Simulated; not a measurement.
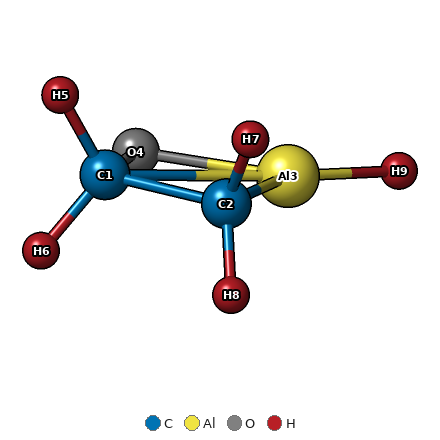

The system is C₂H₅AlO (SMILES C1[CH2][AlH][O]1) with the probe H; the picture shows it without the atoms that are moved over the map. The probe is moved over a plane parallel to the molecule's main plane, 2.99 Å above it. First axis: x of the probe's H atom. Second axis: y of the probe's H atom. Nothing is relaxed (molecule and probe rigid). Grid: 11 × 13 points. All energies are given in kJ/mol relative to the lowest grid point. All numbers below come from UKS BHLYP-D4/def2-SVP.

Range: x of the probe's H atom from −3.05 to 3.05 Å; y of the probe's H atom from −3.66 to 3.66 Å.

> Predict the map.

The lowest grid point is at x of the probe's H atom = −0.61 Å, y of the probe's H atom = 1.22 Å [nearest 1 Al at 3.00 Å]. A higher local minimum lies near x of the probe's H atom = 1.83 Å, y of the probe's H atom = −0.61 Å [nearest 1 H at 2.46 Å] (3.34 kJ/mol above the lowest at that grid point). The highest grid point, x of the probe's H atom = −3.05 Å, y of the probe's H atom = −3.66 Å, lies 4.89 kJ/mol above the lowest. On the interpolated surface the easiest way out of the lowest well to the well at about x of the probe's H atom = 2.10 Å, y of the probe's H atom = −0.67 Å passes a barrier of about 3.4 kJ/mol. Fitted over the points near the minimum, the curvatures are about 0.026 and 0.038 eV/Å² along the soft and the stiff direction.

| y of the probe's H atom ↓, x of the probe's H atom → | −3.05 | −2.44 | −1.83 | −1.22 | −0.61 | 0.00 | 0.61 | 1.22 | 1.83 | 2.44 | 3.05 |
| --- | --- | --- | --- | --- | --- | --- | --- | --- | --- | --- | --- |
| 3.66 | 4.57 | 4.32 | 4.06 | 3.85 | 3.77 | 3.86 | 4.06 | 4.28 | 4.48 | 4.65 | 4.79 |
| 3.05 | 4.26 | 3.86 | 3.41 | 3.00 | 2.80 | 2.96 | 3.35 | 3.76 | 4.08 | 4.34 | 4.57 |
| 2.44 | 3.92 | 3.35 | 2.66 | 1.95 | 1.61 | 1.92 | 2.67 | 3.37 | 3.79 | 4.04 | 4.29 |
| 1.83 | 3.62 | 2.88 | 1.93 | 0.93 | 0.50 | 1.10 | 2.40 | 3.53 | 3.94 | 3.95 | 4.07 |
| 1.22 | 3.46 | 2.63 | 1.57 | 0.46 | 0.00 | 0.80 | 2.56 | 4.04 | 4.37 | 4.04 | 3.95 |
| 0.61 | 3.50 | 2.72 | 1.76 | 0.77 | 0.34 | 1.05 | 2.65 | 4.05 | 4.32 | 3.95 | 3.85 |
| 0.00 | 3.68 | 2.98 | 2.20 | 1.43 | 1.11 | 1.61 | 2.66 | 3.53 | 3.70 | 3.58 | 3.74 |
| −0.61 | 3.87 | 3.23 | 2.54 | 1.96 | 1.83 | 2.37 | 3.13 | 3.46 | 3.34 | 3.36 | 3.74 |
| −1.22 | 4.07 | 3.47 | 2.82 | 2.32 | 2.32 | 2.99 | 3.70 | 3.77 | 3.48 | 3.50 | 3.92 |
| −1.83 | 4.31 | 3.80 | 3.23 | 2.78 | 2.72 | 3.20 | 3.74 | 3.82 | 3.67 | 3.77 | 4.16 |
| −2.44 | 4.56 | 4.21 | 3.79 | 3.42 | 3.27 | 3.41 | 3.66 | 3.77 | 3.84 | 4.06 | 4.41 |
| −3.05 | 4.76 | 4.57 | 4.33 | 4.09 | 3.91 | 3.85 | 3.90 | 3.99 | 4.14 | 4.38 | 4.63 |
| −3.66 | 4.89 | 4.80 | 4.69 | 4.56 | 4.44 | 4.35 | 4.33 | 4.38 | 4.50 | 4.66 | 4.81 |

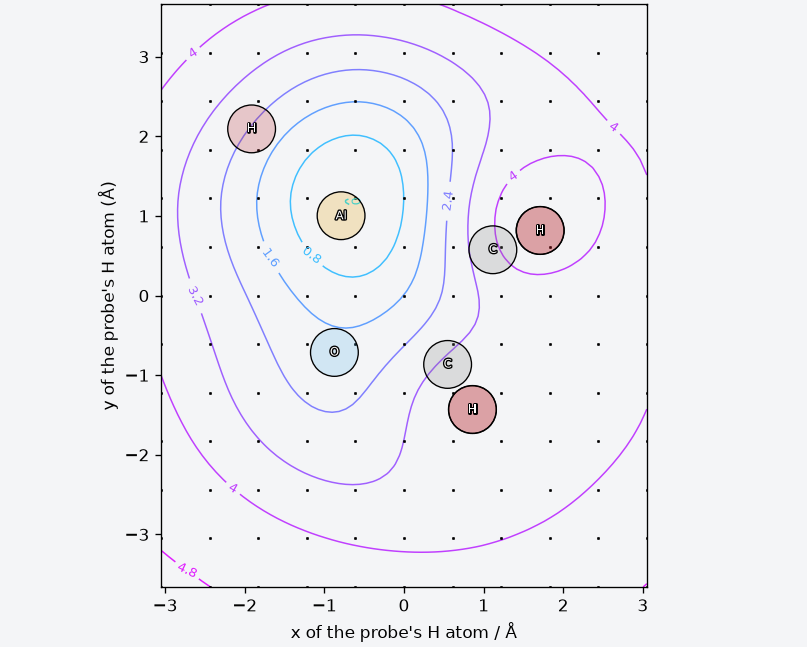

The picture shows contour lines labelled in kJ/mol, dots at the grid points, labelled circles for the molecule's atoms, projected on the plane. Between grid points the surface is interpolated.

Each point was launched as `dft run input.yaml --threads 1 --pin off --max-ram 2560MiB --backend cpu --events-out ev --progress --plain --runs-dir out`. The whole map (143 points run) took 15 min on 1 thread of Intel(R) Xeon(R) Processor, on a shared host.
